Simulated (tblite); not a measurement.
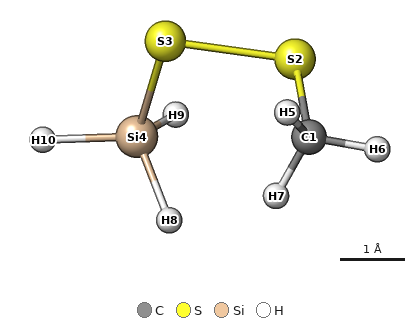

**Figure 1.** The structure as given in the input (ball-and-stick view, seen at an oblique angle; atoms are numbered from 1 in the order of the input). Bond lengths as drawn: C–H 1.09 Å, C–S 1.80 Å, H–Si 1.48 to 1.49 Å, S–S 2.06 Å and S–Si 2.14 Å.

# CH6S2Si: property calculation

System: CH6S2Si.
Method: GFN2-xTB, R-SCC (tblite 0.8.0).

The geometry comes from this level: PBE0-D4/def2-TZVP.

### Input file (job.py)
```python
import json
import numpy as np
from tblite.interface import Calculator
from tblite.interface import symbols_to_numbers

geometry = """
C     -0.839400     1.368100    -1.052700
S      0.388000     1.522400     0.255300
S      1.678300    -0.021900    -0.185500
Si     0.697500    -1.489500     1.025600
H     -0.379100     1.495800    -2.031600
H     -1.559800     2.171900    -0.883200
H     -1.352600     0.408400    -0.996100
H     -0.715600    -1.639000     0.593700
H      0.742600    -1.095800     2.454200
H      1.423300    -2.771700     0.823000
"""
lines = [l.split() for l in geometry.strip().splitlines()]
symbols = [l[0] for l in lines]
numbers = np.array(symbols_to_numbers(symbols))
positions = np.array([l[1:4] for l in lines], float) / 0.52917721

tb = Calculator("GFN2-xTB", numbers, positions, charge=0, uhf=0)
tb.add("bond-orders")
tb.add("molecular-multipoles")
result = tb.singlepoint()

thr = 0.2
print(f"Energy: {result.get('energy') * 2625.4996:.8f} kJ/mol")
eps = np.atleast_2d(result.get("orbital-energies")) * 27.211386
occ = np.atleast_2d(result.get("orbital-occupations"))
filled = occ.sum(axis=0) if eps.shape[0] == 1 else occ[0]
homo = np.nonzero(filled > 0.5)[0].max()
print(f"HOMO {eps[0, homo]:.4f} eV")
if homo + 1 < eps.shape[1]:
    print(f"LUMO {eps[0, homo + 1]:.4f} eV, gap {eps[0, homo + 1] - eps[0, homo]:.4f} eV")
mu = result.get("dipole") * 2.541746
print(f"Dipole moment: {np.linalg.norm(mu):.4f} D, components " + " ".join(f"{c:.4f}" for c in mu))
q = result.get("charges")
print("atom     charge    atomic energy/Eh")
for i, (s, e) in enumerate(zip(symbols, result.get("energies"))):
    print(f"{s:<2}{i + 1:<3} {q[i]:9.4f} {e:14.6f}")
bo = result.get("bond-orders")
bo = bo[..., 0] if bo.ndim == 3 else bo
print("Bond orders above {}:".format(thr))
for i in range(len(symbols)):
    for k in range(i):
        if bo[i, k] > thr:
            print(f"  {symbols[k]}{k + 1}-{symbols[i]}{i + 1}  {bo[i, k]:.3f}")
print("traceless quadrupole (xx xy yy xz yz zz, e bohr^2):", np.round(result.get("quadrupole"), 4))
out = {k: np.asarray(result.get(k)).tolist() for k in ("energy", "gradient", "charges", "dipole", "orbital-energies", "orbital-occupations", "bond-orders", "energies", "quadrupole")}
out.update(symbols=symbols, positions=(positions * 0.529177210903).tolist())
json.dump(out, open("results.json", "w"))
```

Run as:
```bash
python job.py
```

### Output
```
------------------------------------------------------------
  cycle        total energy    energy error   density error
------------------------------------------------------------
      1     -13.32836871044  -1.3423903E+01   3.3903667E-01
      2     -13.44980086647  -1.2143216E-01   1.1073370E-01
      3     -13.45280103264  -3.0001662E-03   8.4673212E-02
      4     -13.45608226977  -3.2812371E-03   3.5008086E-02
      5     -13.45522227528   8.5999450E-04   2.2856802E-02
      6     -13.45612569862  -9.0342335E-04   3.2894497E-03
      7     -13.45613999955  -1.4300928E-05   1.0873891E-03
      8     -13.45614025701  -2.5745906E-07   5.2329536E-04
      9     -13.45614035985  -1.0284250E-07   2.4652656E-04
     10     -13.45614037470  -1.4850713E-08   1.4077827E-04
     11     -13.45614039918  -2.4479391E-08   7.9009873E-05
     12     -13.45614040504  -5.8541492E-09   2.2705186E-05
     13     -13.45614040527  -2.3614355E-10   5.0891873E-06
------------------------------------------------------------

 total:                                   0.009 sec
Energy: -35329.09125159 kJ/mol
HOMO -10.0522 eV
LUMO -7.0073 eV, gap 3.0449 eV
Dipole moment: 2.7449 D, components -2.3747 -1.3700 -0.1359
atom     charge    atomic energy/Eh
C 1     -0.0502      -2.129703
S 2     -0.1263      -3.339552
S 3     -0.2588      -3.374835
Si4      0.4963      -1.656001
H 5      0.0592      -0.485572
H 6      0.0621      -0.483785
H 7      0.0493      -0.488819
H 8     -0.0765      -0.498465
H 9     -0.0673      -0.496136
H 10    -0.0878      -0.503272
Bond orders above 0.2:
  C1-S2  1.003
  S2-S3  1.181
  S3-Si4  0.910
  C1-H5  0.984
  C1-H6  0.975
  C1-H7  0.983
  Si4-H8  0.888
  Si4-H9  0.891
  Si4-H10  0.890
traceless quadrupole (xx xy yy xz yz zz, e bohr^2): [-2.7664 -6.1826  0.6438  5.6021 -7.0565  2.1225]
```

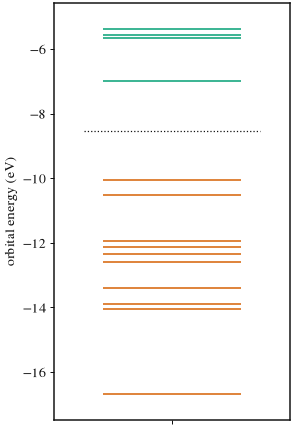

**Figure 2.** Orbital energies near the frontier; the dotted line parts filled from empty levels, and levels within 0.02 eV of each other stand side by side. Highest filled −10.05 eV, lowest empty −7.01 eV, 3.04 eV apart.

### Summary

- outcome: converged
- total energy: −13.456140 hartree
- basis functions: 37
- largest force: 1.178 eV/Å
- HOMO: −10.05 eV
- LUMO: −7.01 eV
- dipole moment: 2.74 D
- hardware: 1 thread of AMD EPYC (Zen 3), 176 GiB of memory available, shared host
- peak memory: 0.065 GiB

Timing: the tblite run behind this (10 atoms in its input) took 0.2 s (wall time) on one thread of AMD EPYC 7R43 (Zen 3). The machine was shared with other jobs, which can slow a run.
